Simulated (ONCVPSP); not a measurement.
# Pseudopotential generation for F: ONCV, PBE

Task: generate the file, and judge it by its errors in other configurations, its logarithmic derivatives, its ghosts and its cutoff.

Program: ONCVPSP 4.0.1.1 (patched build). Reference atom: PBE, scalar-relativistic, spherical and spin-unpolarised. All values are calculated.

## Step 1: The design

Typed settings, in words:

```json
{
 "element": "fluorine (F, Z = 9)",
 "type": "optimised norm-conserving Vanderbilt (ONCV)",
 "frozen core": "[He]",
 "valence charge": "7",
 "reference configuration": "2s2 2p4.75 (charge +0.25)",
 "partial waves": "2s: rc 0.70 bohr, ncon 4, nbas 7, qcut 7.2 1/bohr, 3 projectors, debl 3 Ha; 2p: rc 0.90 bohr, ncon 4, nbas 8, qcut 8.3 1/bohr, 2 projectors, debl 1.1 Ha; d scattering state at 0.15 Ha: rc 0.90 bohr, ncon 5, nbas 9, qcut 12.3 1/bohr, 1 projector",
 "local potential": "polynomial inside 0.65 bohr (lpopt 5, dvloc0 2 Ha)",
 "core correction": "Teter function, fcfact 2, rcfact 1.25"
}
```

The nodes and maxima of the atom's own shells, from an earlier all-electron run, set the scale for the radii.

All-electron outer shells of the reference configuration (PBE, scalar-relativistic, ld1.x):

```tsv
shell	level (eV)	outermost node (bohr)	outermost maximum (bohr)
1s	-668.02	–	0.11
2s	-33.94	0.24	0.76
2p	-15.05	–	0.70
```

## Step 2: Generating the potential

Input file F.dat:

```
# ATOM AND REFERENCE CONFIGURATION
# atsym  z   nc   nv     iexc    psfile
  F 9.00    1    2        4      upf
#
#   n    l    f
    1    0    2.00
    2    0    2.00
    2    1    4.75
#
# PSEUDOPOTENTIAL AND OPTIMIZATION
# lmax
    2
#
#   l,   rc,      ep,       ncon, nbas, qcut
    0    0.70    0.00    4    7    7.20
    1    0.90    0.00    4    8    8.30
    2    0.90    0.15    5    9   12.30
#
# LOCAL POTENTIAL
# lloc, lpopt,  rc(5),   dvloc0
    4    5    0.65    2.00
#
# VANDERBILT-KLEINMAN-BYLANDER PROJECTORs
# l, nproj, debl
    0    3    3.00
    1    2    1.10
    2    1    2.90
#
# MODEL CORE CHARGE
# icmod, fcfact, rcfact
    3    2.00    1.25
#
# LOG DERIVATIVE ANALYSIS
# epsh1, epsh2, depsh
   -3.00    5.00    0.02
#
# OUTPUT GRID
# rlmax, drl
    6.00    0.01
#
# TEST CONFIGURATIONS
# ncnf
    4
# nvcnf
#   n    l    f
    2
    2    0    2.00
    2    1    5.00
#
    2
    2    0    2.00
    2    1    4.00
#
    2
    2    0    2.00
    2    1    3.00
#
    2
    2    0    2.00
    2    1    2.00
#
```

On the command line:

```console
$ oncvpsp.x < F.dat > F.out
```

The output, F.out (without the consistency checks and plot data):

```text
ONCVPSP  (Optimized Norm-Conservinng Vanderbilt PSeudopotential)
scalar-relativistic version 4.0.1.1, modified

#   n    l    f        energy (Ha)
    1    0    2.00    -2.4549215E+01
    2    0    2.00    -1.2470951E+00
    2    1    4.75    -5.5289397E-01

Reference configufation results
  iterations    18
  all-electron total energy (Ha)   -9.96244191D+01

Begin loop to  construct optimized pseudo wave functions
and semi-local pseudopoentials for all angular momenta

   Wellstate for l =  0  n =  4
     eigenvalue =   1.7529
     asymptotic potential =   2.2529
     half-point radius =  3.2674

   Wellstate for l =  0  n =  4
     eigenvalue =   4.7529
     asymptotic potential =   5.2529
     half-point radius =  1.9684

Calculating optimized projector #   1

 for l=   0

    Fraction of norm inside rc  0.274868
    Optimizing pswf for qcut=   7.18 a_B^-1,  ecut=  25.75 Ha
    Residual kinetic energy error=  3.22D-02 Ha

    Energy error per electron        Cutoff
         Ha          eV             Ha
         0.01000     0.27211       43.87
         0.00100     0.02721      204.32
         0.00010     0.00272      250.51
         0.00001     0.00027      336.64

Calculating optimized projector #   2

 for l=   0

    Fraction of norm inside rc  0.037586
    Optimizing pswf for qcut=   7.18 a_B^-1,  ecut=  25.75 Ha
    Residual kinetic energy error=  7.81D-03 Ha

    Energy error per electron        Cutoff
         Ha          eV             Ha
         0.01000     0.27211       23.36
         0.00100     0.02721       76.82
         0.00010     0.00272      297.23
         0.00001     0.00027      366.08

Calculating optimized projector #   3

 for l=   0

    Fraction of norm inside rc  0.047194
    Optimizing pswf for qcut=   7.18 a_B^-1,  ecut=  25.75 Ha
    Residual kinetic energy error=  1.86D-02 Ha

    Energy error per electron        Cutoff
         Ha          eV             Ha
         0.01000     0.27211       30.87
         0.00100     0.02721       88.73
         0.00010     0.00272      302.40
         0.00001     0.00027      484.18

   Wellstate for l =  1  n =  3
     eigenvalue =   0.5471
     asymptotic potential =   1.0471
     half-point radius =  3.4825

Calculating optimized projector #   1

 for l=   1

    Fraction of norm inside rc  0.470494
    Optimizing pswf for qcut=   8.28 a_B^-1,  ecut=  34.28 Ha
    Residual kinetic energy error=  2.28D-02 Ha

    Energy error per electron        Cutoff
         Ha          eV             Ha
         0.01000     0.27211       43.78
         0.00100     0.02721      223.62
         0.00010     0.00272      264.39
         0.00001     0.00027      357.26

Calculating optimized projector #   2

 for l=   1

    Fraction of norm inside rc  0.089542
    Optimizing pswf for qcut=   8.28 a_B^-1,  ecut=  34.28 Ha
    Residual kinetic energy error=  6.76D-03 Ha

    Energy error per electron        Cutoff
         Ha          eV             Ha
         0.01000     0.27211       32.10
         0.00100     0.02721       64.14
         0.00010     0.00272      291.41
         0.00001     0.00027      349.69

   Wellstate for l =  2  n =  3
     eigenvalue =   0.1500
     asymptotic potential =   0.6500
     half-point radius = 11.7406

Calculating optimized projector #   1

 for l=   2

    Fraction of norm inside rc  0.000155
    Optimizing pswf for qcut=  12.28 a_B^-1,  ecut=  75.41 Ha
    Residual kinetic energy error=  1.25D-08 Ha

    Energy error per electron        Cutoff
         Ha          eV             Ha
         0.01000     0.27211        0.64
         0.00100     0.02721        2.06
         0.00010     0.00272        8.33
         0.00001     0.00027       21.90

Construct Vanderbilt / Kleinmman-Bylander projectors

B matrix Hermiticity error, ll=   0
   1   2   -1.6430E-04
   1   3   -4.3674E-04
   2   3   -9.5146E-05

  Orthonormal projector coefficients -3.0227E+02  2.3858E+01  8.4348E+00

B matrix Hermiticity error, ll=   1
   1   2    6.1221E-05

  Orthonormal projector coefficients -7.1611E+01 -4.4022E+00

Model core correction analysis
  based on d2Exc/dn_idn_j

d2excae - all-electron derivatives

   -5.621600D-02   -4.864146D-02
   -4.864319D-02   -4.750693D-02

d2excps - pseudofunction derivatives with no core correction

   -5.479869D-02   -5.052362D-02
   -5.052458D-02   -4.952658D-02

rms 2nd derivative error    1.814519E-03

rmatch, rhocmatch    0.3276   18.5739

Teter function model core charge with specified parameters

d2excps - pseudofunction derivatives with core correction

   -5.406204D-02   -5.017222D-02
   -5.017281D-02   -4.945105D-02

rms 2nd derivative error    1.809844E-03

Pseudoatom total energy  -23.901680

Diagnostic tests using Vanderbilt-Kleinman-Bylander pseudopotentials
  1 or more projectors used as specified by nproj input data

   l    rcore       rmatch      e in        delta e   norm test  slope test

   0   0.7004018   0.7216675  -1.2470951  -0.0000278   1.0000621   0.9999150
   0   0.7004018   0.7216675   1.7529049   0.0000605   1.0003077   1.0003077
   0   0.7004018   0.7216675   4.7529049   0.0000823   1.0004335   1.0004335

   1   0.9004558   0.9277956  -0.5528940  -0.0000134   1.0000546   1.0000822
   1   0.9004558   0.9277956   0.5471060  -0.0000036   1.0001521   1.0001521

   2   0.9004558   0.9277956   0.1500000   0.0000650   1.0000024   1.0000024

 Testing for bound ghosts
   n   l    E NL Schr. Eq   E Basis Diag.   E Cutoff

       0                      -27.566340    530.73  WARNING - GHOST(-)
   1   0       -1.247123       -1.137244    530.73

   2   1       -0.552907       -0.509600    371.80

 Testing for highly-localized positive-energy ghosts
       l    <radius>/rc     E Basis Diag.   E Cutoff

       1        0.746320      172.400275    371.80  WARNING - GHOST(+)

Test configuration 0

   n   l     f        eae           eps        diff
   1   0  2.0000  -24.54921531
   2   0  2.0000   -1.24709510   -1.24712295   -2.78D-05
   2   1  4.7500   -0.55289397   -0.55290736   -1.34D-05

    Total energies and differences
      AE_ref= -9.96244191D+01  AE_tst= -9.96244191D+01  dif=  0.00D+00
      PS_ref= -2.39016800D+01  PS_tst= -2.39016800D+01  dif= -5.33D-14
      PSP excitation error=  5.33D-14

Test configuration 1

   n   l     f        eae           eps        diff
   1   0  2.0000  -24.37853201
   2   0  2.0000   -1.09878951   -1.09867452    1.15D-04
   2   1  5.0000   -0.40834358   -0.40842072   -7.71D-05

    Total energies and differences
      AE_ref= -9.96244191D+01  AE_tst= -9.97443626D+01  dif= -1.20D-01
      PS_ref= -2.39016800D+01  PS_tst= -2.40216456D+01  dif= -1.20D-01
      PSP excitation error=  2.20D-05

Test configuration 2

   n   l     f        eae           eps        diff
   1   0  2.0000  -25.14104769
   2   0  2.0000   -1.74146106   -1.74186858   -4.08D-04
   2   1  4.0000   -1.04032161   -1.03956606    7.56D-04

    Total energies and differences
      AE_ref= -9.96244191D+01  AE_tst= -9.90317940D+01  dif=  5.93D-01
      PS_ref= -2.39016800D+01  PS_tst= -2.33092286D+01  dif=  5.92D-01
      PSP excitation error=  1.74D-04

Test configuration 3

   n   l     f        eae           eps        diff
   1   0  2.0000  -26.10145694
   2   0  2.0000   -2.49865894   -2.49876473   -1.06D-04
   2   1  3.0000   -1.80083139   -1.79632775    4.50D-03

    Total energies and differences
      AE_ref= -9.96244191D+01  AE_tst= -9.76211871D+01  dif=  2.00D+00
      PS_ref= -2.39016800D+01  PS_tst= -2.19008253D+01  dif=  2.00D+00
      PSP excitation error=  2.38D-03

Test configuration 4

   n   l     f        eae           eps        diff
   1   0  2.0000  -27.24451375
   2   0  2.0000   -3.35182559   -3.34901753    2.81D-03
   2   1  2.0000   -2.67390524   -2.65928751    1.46D-02

    Total energies and differences
      AE_ref= -9.96244191D+01  AE_tst= -9.53928083D+01  dif=  4.23D+00
      PS_ref= -2.39016800D+01  PS_tst= -1.96811933D+01  dif=  4.22D+00
      PSP excitation error=  1.11D-02
```

It took 5.4 s on 1 thread of Neoverse-N1, shared host.

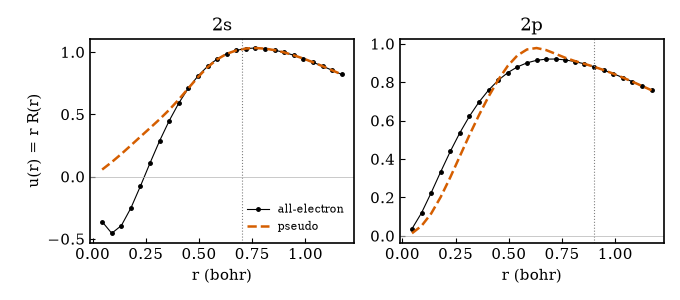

Bound waves of the atom and their pseudo partners (2s, 2p), with the matching radii dotted. The curves join 26 sampled radii.

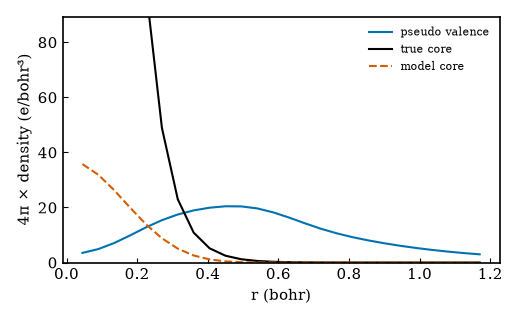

Valence density, true core and model core. The true core is left out near the nucleus, where the program caps it.

## Step 3: The configuration tests of the same run

Excitation and ionisation energies from 2s2 2p4.75, with the error of the potential.

| valence configuration | charge | ΔE all-electron (eV) | error AE − PS (meV) |
| --- | --- | --- | --- |
| 2s2 2p5 | 0 | -3.264 | +0.6 |
| 2s2 2p4 | +1 | 16.126 | +4.7 |
| 2s2 2p3 | +2 | 54.511 | +65 |
| 2s2 2p2 | +3 | 115.147 | +302 |

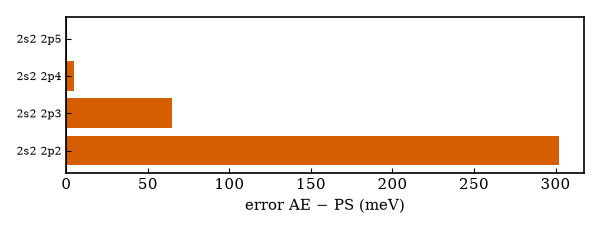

Error of the potential in each test configuration.

## Step 4: Does it scatter like the atom?

Taken from the files of the generation run. The phase is arctan(r·R′/R) of the radial function R, unwrapped, with energies in Ha. A pole is an energy at which the radial function vanishes at the test radius. The pseudo phase is shifted by a multiple of π to meet the all-electron one at the reference energy. Levels narrower than the energy grid can be missing from the poles. The last column is the largest difference on the grid between −0.5 and +0.5 Ha.

| channel | radius (bohr) | reference (Ha) | poles AE | poles PS | window around the reference with phases within 0.05 rad (Ha) | largest difference near zero (rad) |
| --- | --- | --- | --- | --- | --- | --- |
| s | 0.71 | -1.25 | none | none | the whole range | 0.000 |
| p | 0.91 | -0.55 | 2.91 | 2.91 | the whole range | 0.000 |
| d | 0.91 | 0.15 | none | none | the whole range | 0.000 |

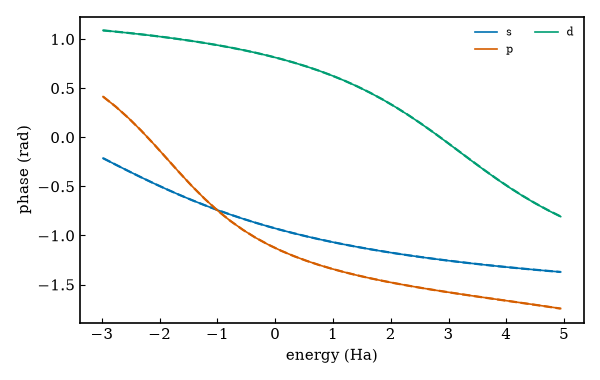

Phases by channel: all-electron solid, pseudo dashed.

## Step 5: Convergence and ghost test

Read off the output, the cutoffs (Ha) at which the residual kinetic energy of the hardest occupied pseudo-wave falls to 1 and 0.1 mHa per electron: 224 Ha and 264 Ha.

The program's own ghost test: GHOST(-) flagged for s at -750.1 eV; GHOST(+) flagged for p at 4691.3 eV.

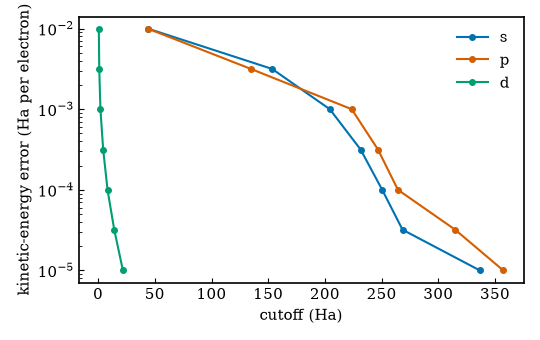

Convergence profile of the first projector's wave in each channel.

## Step 6: Results

| quantity | value |
| --- | --- |
| cutoffs for 1 and 0.1 mHa per electron, occupied waves | 224 Ha and 264 Ha |
| bound ghosts | s at -750.12 eV |
| GHOST(+) flags | p at 4691 eV |
| largest test error (AE − PS) | +302 meV, for 2s2 2p2 |
| largest phase difference near zero energy, channels read | 0.000 rad |
| rms error of d²Exc/dn², without and with the model core | 1.81 and 1.81 mHa |

A bound ghost (s) makes it unfit for use: electrons can fall into a state that the atom doesn't have. By total energies transferability is fair for so large an energy: the largest error is 302 meV on 115.1 eV, for 2s2 2p2. That test lies far up in energy; among those under 40 eV, nearer to bonding, the largest error is 4.7 meV. It counts as very hard, with 224 Ha needed at the looser tolerance. Near zero energy the phases of the channels with partial waves agree within 0.001 rad. The program also flags highly localised states, GHOST(+) (p). These are tests on the free atom; a crystal test is still owed.
